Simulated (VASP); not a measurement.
# Single-point calculation of CdTe

The run: single-point calculation of CdTe (F-43m, 2 atoms in the cell). Method and program: DFT, plane waves, PAW, settings varied from a PBE run (VASP 6.6.1).

The structure was built on a prototype by a generator. The geometry comes from this level: r2SCAN (a point of a series of strains).

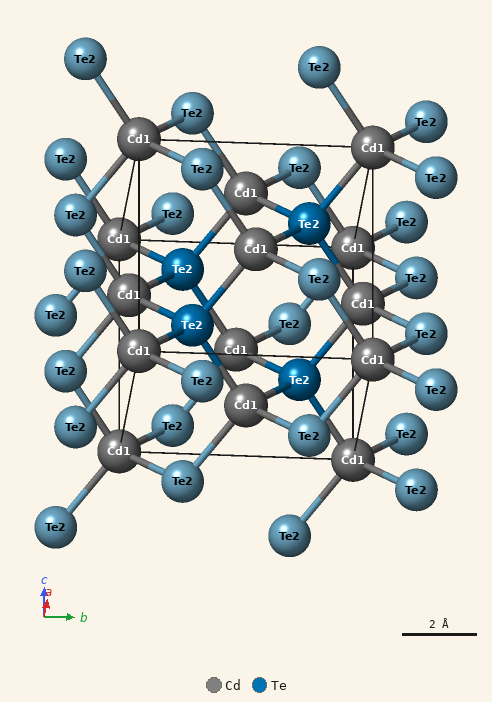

Fig. 1: The structure (ball-and-stick view of the cell 4 times as large as that of the calculation, set on its symmetry axes, seen at an oblique angle; neighbours outside the cell are drawn fainter; atoms are numbered from 1 in the order of the input).

**INCAR**
```
ENCUT = 520.000000
SIGMA = 0.020000
EDIFF = 1.00e-07
GGA = PE
PREC = Accurate
IBRION = -1
ISIF = 2
ISMEAR = -1
NBANDS = 16
NSW = 0
LASPH = .TRUE.
LCHARG = .FALSE.
LWAVE = .FALSE.
LREAL = .FALSE.
NELECT = 18.02
NELM = 100
```

**KPOINTS**
```
KPOINTS created by Atomic Simulation Environment
0
Gamma
6 6 6
0 0 0
```

**POSCAR**
```
Cd Te
 1.0000000000000000
     0.0000000000000000    3.1815564627000001    3.1815564627000001
     3.1815564627000001    0.0000000000000000    3.1815564627000001
     3.1815564627000001    3.1815564627000001    0.0000000000000000
 Cd  Te
   1   1
Cartesian
  0.0000000000000000  0.0000000000000000  0.0000000000000000
  1.5907782313500001  1.5907782313500001  1.5907782313500001
```

Launched with:
```bash
mpirun -np 1 vasp_std
```

**OSZICAR**
```
N       E                     dE             d eps       ncg     rms          rms(c)
DAV:   1     0.100271742022E+03    0.10027E+03   -0.82713E+03   512   0.976E+02
DAV:   2    -0.131082810962E+01   -0.10158E+03   -0.96678E+02   624   0.238E+02
DAV:   3    -0.478785962390E+01   -0.34770E+01   -0.34718E+01   640   0.460E+01
DAV:   4    -0.482007572388E+01   -0.32216E-01   -0.32214E-01   752   0.387E+00
DAV:   5    -0.482016232916E+01   -0.86605E-04   -0.86604E-04   672   0.177E-01    0.649E+00
DAV:   6    -0.460538541053E+01    0.21478E+00   -0.36669E-01   608   0.763E+00    0.513E+00
DAV:   7    -0.458918889777E+01    0.16197E-01   -0.11719E-01   568   0.226E+00    0.181E+00
DAV:   8    -0.458992756874E+01   -0.73867E-03   -0.12362E-02   600   0.131E+00    0.511E-01
DAV:   9    -0.459021253988E+01   -0.28497E-03   -0.10058E-03   592   0.352E-01    0.125E-01
DAV:  10    -0.459027127350E+01   -0.58734E-04   -0.11496E-04   656   0.105E-01    0.542E-02
DAV:  11    -0.459030504378E+01   -0.33770E-04   -0.61167E-05   576   0.582E-02    0.268E-02
DAV:  12    -0.459030428197E+01    0.76181E-06   -0.26075E-06   648   0.170E-02    0.147E-02
DAV:  13    -0.459030497692E+01   -0.69495E-06   -0.52601E-06   624   0.140E-02    0.180E-02
DAV:  14    -0.459030485247E+01    0.12445E-06   -0.70164E-07   600   0.678E-03    0.543E-03
DAV:  15    -0.459030484091E+01    0.11558E-07   -0.52236E-08   368   0.135E-03
   1 F= -.45903048E+01 E0= -.45900728E+01  d E =-.464115E-03
```

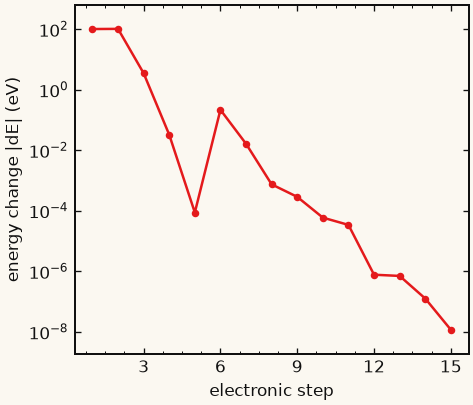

Fig. 2: Convergence of the self-consistent field: energy change |dE| against the electronic step. It takes 15 electronic steps. The density is held fixed in the first few steps, and dE rises again when its update begins.

**Parts of OUTCAR**
```
k-points           NKPTS =     16   k-points in BZ     NKDIM =     16   number of bands    NBANDS=     16

   NELECT =      18.0200    total number of electrons

   dimension x,y,z NGX =    36 NGY =   36 NGZ =   36
   dimension x,y,z NGXF=    72 NGYF=   72 NGZF=   72

  energy-cutoff  :      520.00
  volume of cell :       64.41
      direct lattice vectors                 reciprocal lattice vectors
     0.000000000  3.181556463  3.181556463    -0.157155784  0.157155784  0.157155784
     3.181556463  0.000000000  3.181556463     0.157155784 -0.157155784  0.157155784
     3.181556463  3.181556463  0.000000000     0.157155784  0.157155784 -0.157155784

 k-points in reciprocal lattice and weights: KPOINTS created by Atomic Simulation Env
   0.00000000  0.00000000  0.00000000       0.005
   0.16666667  0.00000000  0.00000000       0.037
   0.33333333  0.00000000  0.00000000       0.037
   0.50000000  0.00000000  0.00000000       0.019
   0.16666667  0.16666667  0.00000000       0.028
   0.33333333  0.16666667  0.00000000       0.111
   0.50000000  0.16666667  0.00000000       0.111
  -0.33333333  0.16666667  0.00000000       0.111
  -0.16666667  0.16666667  0.00000000       0.056
   0.33333333  0.33333333  0.00000000       0.028
   0.50000000  0.33333333  0.00000000       0.111
  -0.33333333  0.33333333  0.00000000       0.056
   0.50000000  0.50000000  0.00000000       0.014
   0.50000000  0.33333333  0.16666667       0.111
  -0.33333333  0.33333333  0.16666667       0.111
  -0.33333333  0.50000000  0.16666667       0.056

 E-fermi :   4.7155

 k-point     1 :       0.0000    0.0000    0.0000
  band No.  band energies     occupation
      1      -8.6377      2.00000
      2      -5.6229      2.00000
      3      -5.6229      2.00000
      4      -5.6229      2.00000
      5      -5.3191      2.00000
      6      -5.3191      2.00000
      7       2.8686      2.00000
      8       2.8686      2.00000
      9       2.8686      2.00000
     10       3.8043      2.00000
     11       7.4199      0.00000
     12       7.4199      0.00000
     13       7.4199      0.00000
     14      10.3850      0.00000
     15      12.3152      0.00000
     16      12.3152      0.00000

 k-point     2 :       0.1667    0.0000    0.0000
  band No.  band energies     occupation
      1      -8.5245      2.00000
      2      -5.6011      2.00000
      3      -5.6011      2.00000
      4      -5.5348      2.00000
      5      -5.3207      2.00000
      6      -5.3207      2.00000
      7       1.0534      2.00000
      8       2.6122      2.00000
      9       2.6122      2.00000
     10       4.8571      0.00168
     11       7.6162      0.00000
     12       7.7842      0.00000
     13       7.7842      0.00000
     14      11.3534      0.00000
     15      11.3586      0.00000
     16      11.3586      0.00000

 k-point     3 :       0.3333    0.0000    0.0000
  band No.  band energies     occupation
      1      -8.2974      2.00000
      2      -5.5637      2.00000
      3      -5.5637      2.00000
      4      -5.3161      2.00000
      5      -5.3161      2.00000
      6      -5.2217      2.00000
      7      -0.9454      2.00000
      8       2.1892      2.00000
      9       2.1892      2.00000
     10       4.8567      0.00172
     11       8.0699      0.00000
     12       8.0699      0.00000
     13       9.2788      0.00000
     14      10.9376      0.00000
     15      11.8061      0.00000
     16      11.8061      0.00000

 k-point     4 :       0.5000    0.0000    0.0000
  band No.  band energies     occupation
      1      -8.1864      2.00000
      2      -5.5492      2.00000
      3      -5.5492      2.00000
      4      -5.3087      2.00000
      5      -5.3087      2.00000
      6      -4.9202      2.00000
      7      -1.8892      2.00000
      8       2.0068      2.00000
      9       2.0068      2.00000
     10       4.7338      0.57319
     11       8.0204      0.00000
     12       8.0204      0.00000
     13       9.9553      0.00000
     14      11.7284      0.00000
     15      13.3021      0.00000
     16      13.3021      0.00000

 k-point     5 :       0.1667    0.1667    0.0000
  band No.  band energies     occupation
      1      -8.4871      2.00000
      2      -5.5790      2.00000
      3      -5.5790      2.00000
      4      -5.5385      2.00000
      5      -5.3292      2.00000
      6      -5.3102      2.00000
      7       1.0828      2.00000
      8       2.1885      2.00000
      9       2.1885      2.00000
     10       5.5511      0.00000
     11       6.4927      0.00000
     12       8.4515      0.00000
     13       8.4515      0.00000
     14      10.0144      0.00000
     15      12.2076      0.00000
     16      12.5545      0.00000

 k-point     6 :       0.3333    0.1667    0.0000
  band No.  band energies     occupation
      1      -8.2992      2.00000
      2      -5.5504      2.00000
      3      -5.5363      2.00000
      4      -5.3868      2.00000
      5      -5.3035      2.00000
      6      -5.2459      2.00000
      7      -0.4261      2.00000
      8       1.6259      2.00000
      9       1.7384      2.00000
     10       5.8342      0.00000
     11       6.9158      0.00000
     12       8.5768      0.00000
     13       9.0404      0.00000
     14      10.8865      0.00000
     15      12.7097      0.00000
     16      12.7123      0.00000

 k-point     7 :       0.5000    0.1667    0.0000
  band No.  band energies     occupation
      1      -8.1529      2.00000
      2      -5.5334      2.00000
      3      -5.5182      2.00000
      4      -5.3396      2.00000
      5      -5.3054      2.00000
      6      -4.8954      2.00000
      7      -1.6453      2.00000
      8       1.0589      2.00000
      9       1.6501      2.00000
     10       5.7212      0.00000
     11       7.5421      0.00000
     12       8.8223      0.00000
     13       9.5613      0.00000
     14      11.7922      0.00000
     15      13.0305      0.00000
     16      13.3945      0.00000

 k-point     8 :      -0.3333    0.1667    0.0000
  band No.  band energies     occupation
      1      -8.1888      2.00000
      2      -5.5346      2.00000
      3      -5.5344      2.00000
      4      -5.3238      2.00000
      5      -5.3233      2.00000
      6      -4.9979      2.00000
      7      -1.3449      2.00000
      8       0.9053      2.00000
      9       1.9798      2.00000
     10       5.7991      0.00000
     11       7.7788      0.00000
     12       8.5007      0.00000
     13       9.3752      0.00000
     14      11.3893      0.00000
     15      12.1432      0.00000
     16      13.3613      0.00000

 k-point     9 :      -0.1667    0.1667    0.0000
  band No.  band energies     occupation
      1      -8.3736      2.00000
      2      -5.5760      2.00000
      3      -5.5597      2.00000
      4      -5.3936      2.00000
      5      -5.3310      2.00000
      6      -5.2947      2.00000
      7       0.0163      2.00000
      8       1.4728      2.00000
      9       2.4800      2.00000
     10       5.6883      0.00000
     11       7.5918      0.00000
     12       8.0199      0.00000
     13       8.3705      0.00000
     14      10.5837      0.00000
     15      11.9487      0.00000
     16      12.7701      0.00000

 k-point    10 :       0.3333    0.3333    0.0000
  band No.  band energies     occupation
      1      -8.1900      2.00000
      2      -5.4827      2.00000
      3      -5.4827      2.00000
      4      -5.4359      2.00000
      5      -5.2925      2.00000
      6      -5.1168      2.00000
      7      -0.7841      2.00000
      8       1.2057      2.00000
      9       1.2057      2.00000
     10       5.5115      0.00000
     11       6.0246      0.00000
     12      10.3951      0.00000
     13      10.5283      0.00000
     14      10.5283      0.00000
     15      13.2148      0.00000
     16      15.1472      0.00000

 k-point    11 :       0.5000    0.3333    0.0000
  band No.  band energies     occupation
      1      -8.0844      2.00000
      2      -5.4846      2.00000
      3      -5.4575      2.00000
      4      -5.3997      2.00000
      5      -5.2939      2.00000
      6      -4.8199      2.00000
      7      -1.4896      2.00000
      8       0.4836      2.00000
      9       1.0603      2.00000
     10       5.6295      0.00000
     11       6.5868      0.00000
     12       9.9947      0.00000
     13      10.6956      0.00000
     14      12.2505      0.00000
     15      13.6921      0.00000
     16      14.6440      0.00000

 k-point    12 :      -0.3333    0.3333    0.0000
  band No.  band energies     occupation
      1      -8.0849      2.00000
      2      -5.5066      2.00000
      3      -5.4804      2.00000
      4      -5.3528      2.00000
      5      -5.3144      2.00000
      6      -4.7438      2.00000
      7      -1.5432      2.00000
      8      -0.0106      2.00000
      9       1.4007      2.00000
     10       5.8982      0.00000
     11       8.1075      0.00000
     12       9.7863      0.00000
     13      10.0126      0.00000
     14      10.4547      0.00000
     15      11.9378      0.00000
     16      15.2556      0.00000

 k-point    13 :       0.5000    0.5000    0.0000
  band No.  band energies     occupation
      1      -8.0495      2.00000
      2      -5.4512      2.00000
      3      -5.4296      2.00000
      4      -5.4296      2.00000
      5      -5.2836      2.00000
      6      -4.7614      2.00000
      7      -1.7180      2.00000
      8       0.8044      2.00000
      9       0.8044      2.00000
     10       5.3328      0.00000
     11       5.5084      0.00000
     12      12.0113      0.00000
     13      12.2750      0.00000
     14      12.2750      0.00000
     15      13.7650      0.00000
     16      14.6087      0.00000

 k-point    14 :       0.5000    0.3333    0.1667
  band No.  band energies     occupation
      1      -8.1543      2.00000
      2      -5.5110      2.00000
      3      -5.5035      2.00000
      4      -5.3709      2.00000
      5      -5.3049      2.00000
      6      -4.9715      2.00000
      7      -1.1400      2.00000
      8       0.5785      2.00000
      9       1.4046      2.00000
     10       6.5765      0.00000
     11       6.9875      0.00000
     12       8.1337      0.00000
     13      10.4305      0.00000
     14      11.1771      0.00000
     15      13.3303      0.00000
     16      14.5118      0.00000

 k-point    15 :      -0.3333    0.3333    0.1667
  band No.  band energies     occupation
      1      -8.0849      2.00000
      2      -5.5029      2.00000
      3      -5.4857      2.00000
      4      -5.3488      2.00000
      5      -5.3169      2.00000
      6      -4.7424      2.00000
      7      -1.5892      2.00000
      8       0.2434      2.00000
      9       1.0909      2.00000
     10       6.6976      0.00000
     11       7.4482      0.00000
     12       8.7086      0.00000
     13      10.1955      0.00000
     14      11.0030      0.00000
     15      13.5307      0.00000
     16      14.2806      0.00000

 k-point    16 :      -0.3333    0.5000    0.1667
  band No.  band energies     occupation
      1      -8.0510      2.00000
      2      -5.4733      2.00000
      3      -5.4664      2.00000
      4      -5.3763      2.00000
      5      -5.3052      2.00000
      6      -4.6845      2.00000
      7      -1.6276      2.00000
      8       0.4291      2.00000
      9       0.5101      2.00000
     10       6.5910      0.00000
     11       6.6627      0.00000
     12       9.6589      0.00000
     13       9.9191      0.00000
     14      12.7874      0.00000
     15      14.1555      0.00000
     16      14.4392      0.00000

  Total        2.5189286      2.5189286      2.5189286      0.0000000      0.0000000     -0.0000000
  in kB       62.6581451     62.6581451     62.6581451      0.0000000      0.0000000     -0.0000000
  external PRESSURE =      62.6581451 kB  Pullay stress =       0.0000000 kB

 POSITION                                       TOTAL-FORCE (eV/Angst)
 -----------------------------------------------------------------------------------
      0.00000      0.00000      0.00000        -0.000000     -0.000000     -0.000000
      1.59078      1.59078      1.59078         0.000000      0.000000      0.000000
 -----------------------------------------------------------------------------------
    total drift:                               -0.000000     -0.000000     -0.000000

  FREE ENERGIE OF THE ION-ELECTRON SYSTEM (eV)
  ---------------------------------------------------
  free  energy   TOTEN  =        -4.5903048409 eV

  energy  without entropy=       -4.5898407262  energy(sigma->0) =       -4.59007278
```

**Key numbers**

- outcome: converged
- space group (tolerance 0.01 Å): F-43m (216)
- electrons treated: 18.020
- free energy: −4.5903 eV
- Fermi energy: 4.715 eV
- pressure: 6.27 GPa
- largest force (length of the vector): under 0.001 eV/Å
- hardware: 1 CPU thread, shared host
- wall time: 21 s
- peak memory: 0.21 GiB

Settings chosen away from the usual ones: NELECT changed by +0.02 from the neutral count; NELM = 100. These settings are looser than, or depart from, a standard set-up, so the numbers are not reference values for this system.

Hardware used: one MPI rank of Intel Xeon Platinum 8488C. The machine was shared with other jobs.
